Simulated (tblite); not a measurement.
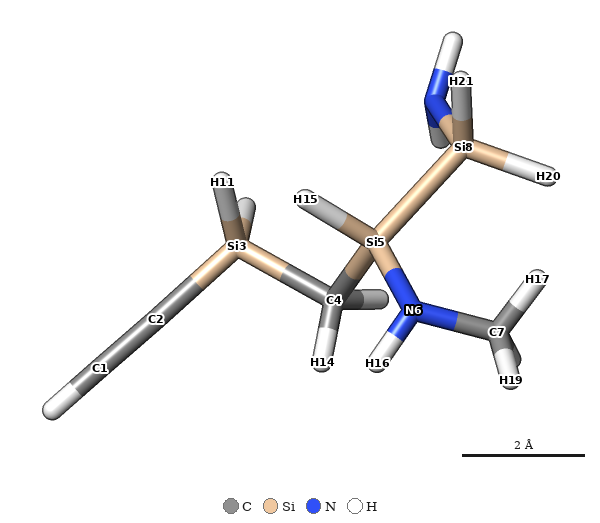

The input geometry (stick view, seen at a tilt; atoms are numbered from 1 in the order of the input).

# Geometry relaxation of C4H14N2Si3 (part 1 of 2)

The run: geometry relaxation of C4H14N2Si3. Method and program: GFN2-xTB geometry optimisation, gas phase (tblite 0.8.0).

It belongs to a series of runs on one base structure; here: H on Si replaced by ethynyl.

### The input
```
{"job": {"kind": "relax", "xc": "GFN2-xTB", "basis": "xTB"}, "charge": 0, "multiplicity": 1}
C      4.860800     0.521800    -0.230200
C      3.783600    -0.055200    -0.122500
Si     2.219200    -0.921200     0.061500
C      0.857900     0.141800    -0.694000
Si    -0.452000     0.329400     0.639700
N     -1.059300     1.991900     0.647000
C     -2.182000     2.216500    -0.225500
Si    -2.044000    -1.186400     0.542600
N     -1.358800    -2.744200     0.029600
H      5.768400     1.009700    -0.331200
H      1.878000    -1.126700     1.486400
H      2.297200    -2.233100    -0.594100
H      0.416600    -0.363900    -1.588000
H      1.221600     1.142200    -0.945600
H      0.242300     0.131100     1.936900
H     -0.294000     2.676200     0.436200
H     -3.085100     1.702500     0.168700
H     -1.987900     1.958000    -1.276900
H     -2.391100     3.311700    -0.187800
H     -3.182400    -0.742800    -0.263200
H     -2.585800    -1.385900     1.917500
H     -1.868700    -3.574500     0.368800
H     -1.059400    -2.771800    -0.947100
```

The first line tells a small driver script what to run in tblite; the rest is the geometry in Å.

Hardware: 1 CPU thread, shared host.

Run as:
```bash
OMP_NUM_THREADS=1 python <driver script> task.json out
```

### Log
```
step      E/eV     max force
  0    -724.78783    3.796
  1    -724.69555   10.849
  2    -725.07414    0.849
  3    -725.11762    0.570
  4    -725.17048    0.554
  5    -725.22059    0.639
  6    -725.25338    0.403
  7    -725.28614    0.351
  8    -725.31999    0.415
  9    -725.35105    0.412
 10    -725.37106    0.237
 11    -725.38458    0.249
 12    -725.39686    0.247
 13    -725.40891    0.290
 14    -725.41878    0.237
 15    -725.42615    0.169
 16    -725.43305    0.251
 17    -725.44085    0.284
 18    -725.44857    0.211
 19    -725.45475    0.193
 20    -725.45930    0.145
 21    -725.46304    0.164
 22    -725.46646    0.138
 23    -725.46935    0.129
 24    -725.47161    0.092
 25    -725.47373    0.134
 26    -725.47614    0.141
 27    -725.47856    0.161
 28    -725.48040    0.114
 29    -725.48156    0.068
 30    -725.48251    0.075
 31    -725.48369    0.096
 32    -725.48514    0.119
 33    -725.48648    0.085
 34    -725.48752    0.072
 35    -725.48850    0.076
 36    -725.48976    0.103
 37    -725.49150    0.137
 38    -725.49358    0.131
 39    -725.49562    0.093
 40    -725.49735    0.080
 41    -725.49889    0.089
 42    -725.50041    0.094
 43    -725.50175    0.087
 44    -725.50291    0.093
 45    -725.50402    0.085
 46    -725.50507    0.084
 47    -725.50601    0.095
 48    -725.50700    0.059
 49    -725.50804    0.068
 50    -725.50867    0.070
 51    -725.50956    0.046
 52    -725.51022    0.053
 53    -725.51090    0.054
 54    -725.51166    0.080
 55    -725.51246    0.069
 56    -725.51327    0.059
 57    -725.51412    0.079
 58    -725.51528    0.099
 59    -725.51657    0.083
 60    -725.51774    0.097
 61    -725.51867    0.077
 62    -725.51932    0.053
 63    -725.51995    0.054
 64    -725.52077    0.078
 65    -725.52158    0.097
 66    -725.52238    0.078
 67    -725.52306    0.053
 68    -725.52385    0.057
 69    -725.52436    0.075
 70    -725.52565    0.091
 71    -725.52678    0.082
 72    -725.52805    0.070
 73    -725.52915    0.067
 74    -725.52982    0.090
 75    -725.53098    0.083
 76    -725.53187    0.061
 77    -725.53337    0.074
 78    -725.53394    0.067
 79    -725.53543    0.074
 80    -725.53635    0.067
 81    -725.53751    0.094
 82    -725.53851    0.078
 83    -725.53931    0.060
 84    -725.54012    0.073
 85    -725.54106    0.077
 86    -725.54246    0.088
 87    -725.54352    0.074
 88    -725.54475    0.075
 89    -725.54613    0.104
 90    -725.54751    0.122
 91    -725.54865    0.084
 92    -725.54912    0.041
 93    -725.54934    0.037
 94    -725.54963    0.048
 95    -725.55000    0.058
 96    -725.55037    0.042
 97    -725.55065    0.035
 98    -725.55088    0.031
 99    -725.55114    0.054
100    -725.55152    0.064
101    -725.55201    0.055
102    -725.55248    0.041
103    -725.55285    0.048
104    -725.55317    0.047
105    -725.55350    0.042
106    -725.55385    0.042
107    -725.55408    0.133
108    -725.55436    0.067
109    -725.55461    0.063
110    -725.55514    0.034
111    -725.55549    0.031
112    -725.55584    0.038
113    -725.55608    0.045
114    -725.55642    0.038
115    -725.55690    0.061
116    -725.55741    0.049
117    -725.55785    0.042
118    -725.55815    0.039
119    -725.55848    0.040
120    -725.55892    0.054
121    -725.55942    0.047
122    -725.55973    0.031
123    -725.55990    0.026
124    -725.56004    0.027
125    -725.56022    0.034
126    -725.56040    0.028
127    -725.56056    0.035
128    -725.56071    0.033
129    -725.56094    0.038
130    -725.56124    0.047
131    -725.56156    0.038
132    -725.56178    0.029
133    -725.56194    0.025
134    -725.56213    0.024
135    -725.56239    0.032
136    -725.56273    0.041
137    -725.56307    0.041
138    -725.56332    0.029
139    -725.56350    0.025
140    -725.56363    0.025
141    -725.56374    0.026
142    -725.56383    0.017
143    -725.56390    0.017
144    -725.56396    0.019
145    -725.56402    0.018
146    -725.56407    0.015
147    -725.56411    0.012
148    -725.56414    0.015
149    -725.56419    0.017
150    -725.56425    0.020
151    -725.56433    0.022
152    -725.56441    0.021
153    -725.56450    0.022
154    -725.56458    0.027
155    -725.56466    0.023
156    -725.56474    0.019
157    -725.56483    0.019
158    -725.56491    0.028
159    -725.56500    0.031
160    -725.56512    0.026
161    -725.56527    0.029
162    -725.56546    0.030
163    -725.56568    0.035
164    -725.56590    0.037
165    -725.56607    0.030
166    -725.56619    0.018
167    -725.56630    0.022
168    -725.56642    0.028
169    -725.56658    0.030
170    -725.56677    0.035
171    -725.56694    0.027
172    -725.56708    0.041
173    -725.56726    0.048
174    -725.56753    0.045
175    -725.56792    0.054
176    -725.56839    0.048
177    -725.56878    0.046
178    -725.56896    0.084
179    -725.56948    0.055
180    -725.56986    0.044
181    -725.57026    0.044
182    -725.57060    0.035
183    -725.57097    0.036
184    -725.57138    0.051
185    -725.57174    0.051
186    -725.57192    0.095
187    -725.57260    0.069
188    -725.57308    0.043
189    -725.57371    0.044
190    -725.57421    0.047
191    -725.57481    0.059
192    -725.57530    0.056
193    -725.57557    0.129
194    -725.57610    0.059
195    -725.57651    0.048
196    -725.57700    0.068
197    -725.57751    0.079
198    -725.57802    0.069
199    -725.57862    0.068
200    -725.57934    0.074
201    -725.58023    0.159
202    -725.58153    0.092
203    -725.58303    0.082
204    -725.58488    0.166
205    -725.58542    0.186
206    -725.58700    0.121
207    -725.58840    0.245
208    -725.59027    0.175
209    -725.59334    0.108
210    -725.59366    0.157
211    -725.59545    0.134
212    -725.59566    0.188
213    -725.59714    0.138
214    -725.59824    0.114
215    -725.59941    0.088
216    -725.60049    0.070
217    -725.60116    0.059
218    -725.60187    0.148
219    -725.60240    0.068
220    -725.60269    0.079
221    -725.60301    0.088
222    -725.60325    0.036
223    -725.60346    0.049
224    -725.60363    0.046
225    -725.60380    0.042
226    -725.60412    0.025
227    -725.60431    0.039
228    -725.60450    0.040
229    -725.60469    0.032
230    -725.60490    0.027
231    -725.60510    0.033
232    -725.60533    0.034
233    -725.60557    0.031
234    -725.60579    0.040
235    -725.60600    0.031
236    -725.60626    0.026
237    -725.60646    0.030
238    -725.60673    0.039
239    -725.60706    0.038
240    -725.60735    0.032
241    -725.60754    0.023
242    -725.60765    0.019
243    -725.60775    0.025
244    -725.60784    0.025
245    -725.60793    0.024
246    -725.60801    0.022
247    -725.60806    0.016
248    -725.60810    0.015
249    -725.60814    0.012
250    -725.60819    0.015
251    -725.60823    0.017
252    -725.60827    0.018
253    -725.60831    0.019
254    -725.60835    0.024
255    -725.60839    0.026
256    -725.60843    0.029
257    -725.60847    0.029
258    -725.60852    0.031
259    -725.60858    0.028
260    -725.60865    0.019
261    -725.60872    0.016
262    -725.60879    0.017
263    -725.60886    0.018
264    -725.60893    0.022
265    -725.60901    0.028
266    -725.60913    0.032
267    -725.60927    0.031
268    -725.60939    0.021
269    -725.60947    0.015
270    -725.60952    0.012
271    -725.60956    0.014
272    -725.60960    0.012
273    -725.60963    0.012
274    -725.60965    0.012
275    -725.60966    0.011
276    -725.60967    0.008
```

### Trajectory as extended XYZ (Å, eV, eV/Å), 10 of the 277 frames kept, from step=0 to step=276
```
23
Properties=species:S:1:pos:R:3:forces:R:3 step=0 energy=-724.78783
C     4.8608    0.5218   -0.2302   -2.6200  -1.4040   0.2520
C     3.7836   -0.0552   -0.1225    3.3590   1.7440  -0.2880
Si    2.2192   -0.9212    0.0615   -0.9570  -1.0280   0.2310
C     0.8579    0.1418   -0.6940   -0.1580  -0.2820  -0.6510
Si   -0.4520    0.3294    0.6397    0.5900   1.5570   0.7240
N    -1.0593    1.9919    0.6470    1.2840  -0.4290  -0.1920
C    -2.1820    2.2165   -0.2255   -0.6090   1.2930   0.1850
Si   -2.0440   -1.1864    0.5426   -0.8370  -1.8880   0.1820
N    -1.3588   -2.7442    0.0296   -0.7240   0.7500   0.4870
H     5.7684    1.0097   -0.3312    0.5680   0.3260  -0.0660
H     1.8780   -1.1267    1.4864    0.4310  -0.1170  -0.2000
H     2.2972   -2.2331   -0.5941    0.0350  -0.0090  -0.0540
H     0.4166   -0.3639   -1.5880    0.5190   0.6470   0.4700
H     1.2216    1.1422   -0.9456    0.0220  -0.3250  -0.3380
H     0.2423    0.1311    1.9369   -0.2450   0.5360   0.0290
H    -0.2940    2.6762    0.4362   -1.0050  -0.7350   0.3180
H    -3.0851    1.7025    0.1687    0.7080   0.1660  -0.3720
H    -1.9879    1.9580   -1.2769   -0.2440  -0.1080   0.1760
H    -2.3911    3.3117   -0.1878   -0.1290  -0.5810  -0.1690
H    -3.1824   -0.7428   -0.2632   -0.2900  -0.1320  -0.1600
H    -2.5858   -1.3859    1.9175    0.0520  -0.1750  -0.4190
H    -1.8687   -3.5745    0.3688    0.5680   0.6410  -0.7850
H    -1.0594   -2.7718   -0.9471   -0.3180  -0.4460   0.6380
23
Properties=species:S:1:pos:R:3:forces:R:3 step=31 energy=-725.48369
C     4.9294    0.5082   -0.2753    0.0120   0.0020   0.0030
C     3.9247   -0.1444   -0.1754   -0.0090   0.0030   0.0030
Si    2.3401   -1.0847    0.0284   -0.0430   0.0060   0.0060
C     0.9211    0.0361   -0.5732   -0.0140   0.0090  -0.0010
Si   -0.4832    0.3840    0.6980    0.0600  -0.0670   0.0330
N    -1.1516    1.9710    0.5214    0.0480   0.0010   0.0590
C    -2.2900    2.3514   -0.2808    0.0090  -0.0170   0.0020
Si   -2.1493   -1.1977    0.6039   -0.0420  -0.0170  -0.0190
N    -1.4119   -2.6797    0.1053    0.0410   0.0010   0.0150
H     5.8147    1.0707   -0.3597    0.0200   0.0060  -0.0210
H     2.2337   -1.4178    1.4521   -0.0330  -0.0230   0.0180
H     2.4343   -2.3112   -0.7780   -0.0070  -0.0030  -0.0200
H     0.4925   -0.3918   -1.4820    0.0170   0.0170  -0.0040
H     1.3515    0.9939   -0.8740   -0.0040  -0.0110  -0.0060
H     0.1935    0.5166    2.0092   -0.0540   0.0230  -0.0480
H    -0.4712    2.7138    0.5606    0.0210   0.0660  -0.0050
H    -3.1557    1.7687    0.0271   -0.0160  -0.0650   0.0000
H    -2.1337    2.1937   -1.3533    0.0160   0.0090  -0.0630
H    -2.5162    3.4054   -0.1248   -0.0270   0.0300   0.0250
H    -3.2951   -0.8383   -0.2673   -0.0090  -0.0010   0.0230
H    -2.7450   -1.5606    1.8938   -0.0130   0.0190   0.0130
H    -1.9034   -3.5463    0.2529   -0.0110   0.0250  -0.0210
H    -0.9339   -2.7139   -0.7800    0.0360  -0.0140   0.0120
23
Properties=species:S:1:pos:R:3:forces:R:3 step=61 energy=-725.51867
C     4.9019    0.4362   -0.2928   -0.0150   0.0010  -0.0090
C     3.8939   -0.2060   -0.1583   -0.0200  -0.0030  -0.0190
Si    2.2885   -1.1240   -0.0022   -0.0010  -0.0030   0.0010
C     0.9067    0.0606   -0.5672    0.0220   0.0140   0.0030
Si   -0.4768    0.4141    0.7221   -0.0530  -0.0040  -0.0560
N    -1.1640    1.9889    0.5152   -0.0090   0.0140  -0.0010
C    -2.2926    2.3362   -0.3137   -0.0100  -0.0130  -0.0190
Si   -2.1334   -1.1821    0.6478   -0.0370  -0.0030   0.0190
N    -1.3450   -2.6563    0.2118   -0.0090   0.0160   0.0010
H     5.7870    0.9953   -0.4093   -0.0070  -0.0270   0.0190
H     2.1288   -1.5377    1.3969    0.0040   0.0020  -0.0190
H     2.3729   -2.3100   -0.8726   -0.0160   0.0130  -0.0080
H     0.4617   -0.3009   -1.4973    0.0280  -0.0270   0.0270
H     1.3716    1.0147   -0.8226    0.0140   0.0160  -0.0150
H     0.2102    0.5883    2.0161   -0.0090   0.0010   0.0180
H    -0.5092    2.7559    0.5628   -0.0100   0.0190   0.0360
H    -3.0364    1.5462   -0.2504   -0.0100  -0.0070   0.0210
H    -2.0248    2.4648   -1.3707    0.0150   0.0410   0.0210
H    -2.7455    3.2655    0.0425    0.0220  -0.0260  -0.0240
H    -3.2664   -0.8865   -0.2657    0.0240   0.0060  -0.0030
H    -2.7876   -1.5048    1.9227    0.0260   0.0090  -0.0040
H    -1.9011   -3.4922    0.1255    0.0440   0.0000   0.0140
H    -0.6451   -2.6392   -0.5117    0.0060  -0.0380  -0.0020
23
Properties=species:S:1:pos:R:3:forces:R:3 step=92 energy=-725.54912
C     4.8873    0.2668   -0.2907    0.0050  -0.0150  -0.0100
C     3.8398   -0.3191   -0.2188    0.0030   0.0220   0.0140
Si    2.1789   -1.1313   -0.0978   -0.0010   0.0010  -0.0200
C     0.8776    0.1615   -0.6189    0.0060   0.0010   0.0080
Si   -0.4941    0.4779    0.6918   -0.0150  -0.0130   0.0150
N    -1.2936    2.0064    0.5968    0.0020   0.0100  -0.0150
C    -2.2869    2.3878   -0.3754    0.0090   0.0030  -0.0200
Si   -2.0658   -1.2014    0.6367    0.0030  -0.0080   0.0190
N    -1.1628   -2.6508    0.3744    0.0000  -0.0160   0.0120
H     5.8120    0.7649   -0.3568    0.0160   0.0010  -0.0010
H     1.9928   -1.5965    1.2804    0.0030   0.0070  -0.0030
H     2.1864   -2.2852   -1.0152   -0.0130   0.0080  -0.0200
H     0.4222   -0.1481   -1.5622   -0.0050   0.0030   0.0090
H     1.3895    1.1006   -0.8374    0.0050   0.0030   0.0210
H     0.2054    0.6588    1.9798   -0.0060  -0.0040  -0.0120
H    -0.7808    2.8102    0.9262    0.0000   0.0050  -0.0120
H    -2.8676    1.5117   -0.6549    0.0040  -0.0080   0.0120
H    -1.8493    2.8138   -1.2880    0.0070  -0.0090   0.0300
H    -2.9641    3.1295    0.0556   -0.0110   0.0010  -0.0200
H    -3.1582   -1.0594   -0.3570   -0.0090   0.0380  -0.0110
H    -2.7583   -1.4567    1.9058   -0.0030  -0.0160  -0.0110
H    -1.6444   -3.5341    0.4105   -0.0040  -0.0210   0.0150
H    -0.4707   -2.6804   -0.3560    0.0040   0.0060   0.0010
```

The GFN2-xTB geometry optimisation behind this (23 atoms in its input) needed 3.1 s (wall time) on one thread of Arm Neoverse V2, with a peak memory of 0.18 GiB. The machine was shared with other jobs.
